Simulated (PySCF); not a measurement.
# C$_{4}$H$_{12}$SSi: what the fields show

| atom | x (Å) | y (Å) | z (Å) |
| --- | --- | --- | --- |
| Si | -0.2406 | -0.3650 | -0.2277 |
| S | -0.1441 | -0.4127 | 1.9288 |
| C | 0.7992 | 1.1058 | 2.2711 |
| H | 1.8070 | 1.0659 | 1.8342 |
| H | 0.8974 | 1.1828 | 3.3624 |
| H | 0.2754 | 2.0013 | 1.9069 |
| C | 1.4895 | -0.4016 | -0.9621 |
| H | 2.0374 | -1.2928 | -0.6198 |
| H | 2.0723 | 0.4878 | -0.6762 |
| H | 1.4394 | -0.4279 | -2.0630 |
| C | -1.1415 | 1.1802 | -0.8065 |
| H | -0.6102 | 2.0959 | -0.5036 |
| H | -2.1580 | 1.2201 | -0.3864 |
| H | -1.2198 | 1.1913 | -1.9062 |
| C | -1.1925 | -1.9122 | -0.6927 |
| H | -2.2000 | -1.9070 | -0.2498 |
| H | -0.6686 | -2.8157 | -0.3444 |
| H | -1.2985 | -1.9793 | -1.7875 |

Geometry: PBE0-D3(BJ)/def2-SVP.

Theory: PBE0/pcSseg-1, SCF density, gas phase, non-relativistic (PySCF 2.14.0).

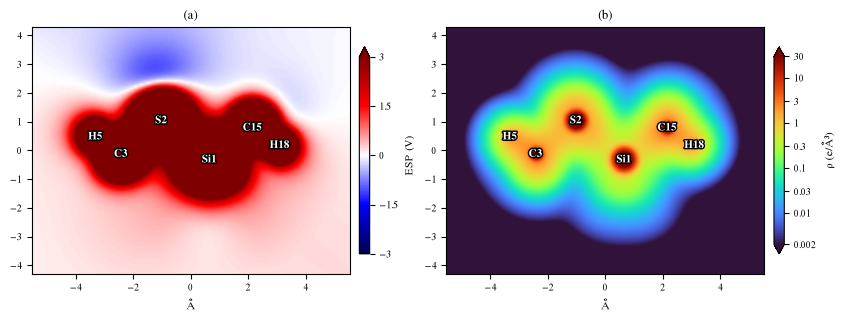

Figure 1. (a) molecular electrostatic potential; (b) total electron density on the plane of atoms S2, C3 and H5.

> Read the bonding off the picture.

Atoms in the plane: Si, S, C and H. C–S (1.82 Å): the density is about 1.2 e/Å³ at the midpoint. C–Si (1.88 Å): the density is about 0.96 e/Å³ at the midpoint. Si–S (2.16 Å): the density is about 0.83 e/Å³ at the midpoint. C–H (1.10 Å): ρ at the midpoint is about 2 e/Å³. In this plane, outside the dense part of the molecule, the potential is most negative (−1.0 V) near S2.

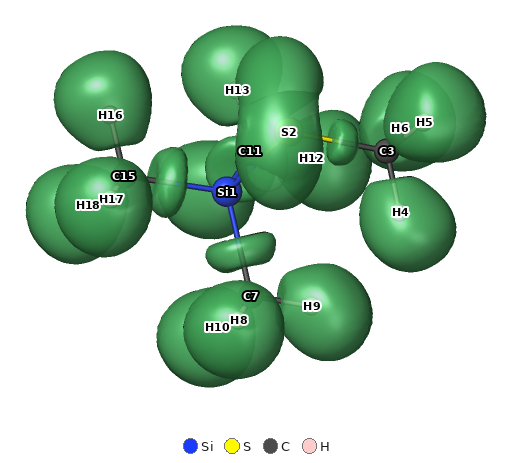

Figure 2. Isosurface of the ELF at 0.8 (green), seen at a tilt. Core shells and regions of very low density are left out.

> What do the ELF domains correspond to?

The surface consists of one region between bonded C–S atoms (shared pairs), three regions between bonded C–Si atoms (shared pairs), twelve regions around hydrogen nuclei and one region on S in which the atom's valence shell and bonds are merged.


C–S (1.82 Å): the ELF peaks at about 0.90 between the atoms (a shared electron pair). C–Si (1.88 Å): the ELF peaks at about 0.95 between the atoms; localised, covalent bonding.

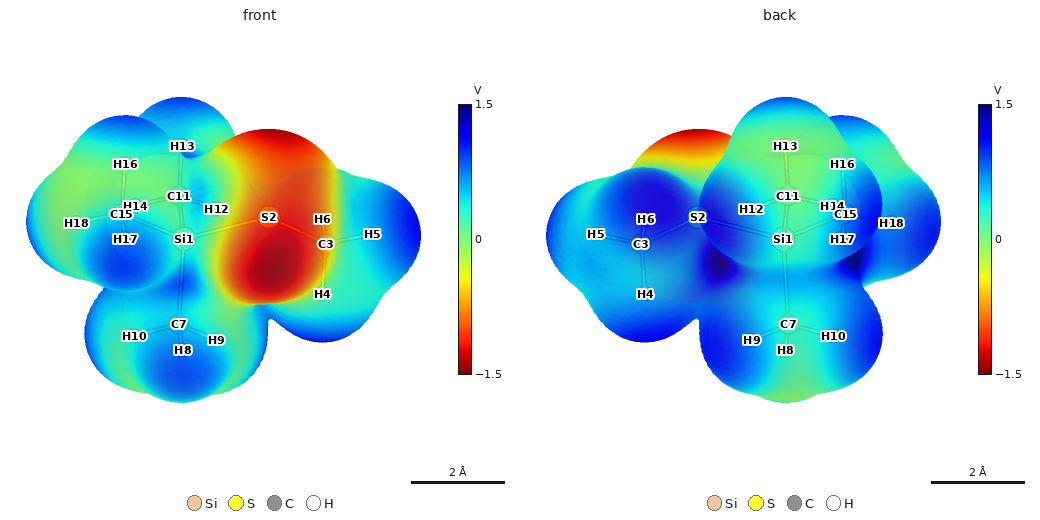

Figure 3. The molecular electrostatic potential painted on the density surface at 0.004 e/bohr³, seen from the front and from behind; red is negative and blue positive.

> Describe the electrostatic potential map.

The most negative region (about −1.4 V) lies over S2, the most positive (about +1.4 V) over Si1.

Time and hardware: the PBE0/pcSseg-1 NMR shielding run behind this (18 atoms in its input) took 95 s of wall time on one thread of AMD EPYC, with a peak memory of 1.1 GiB. The host was shared with other jobs.
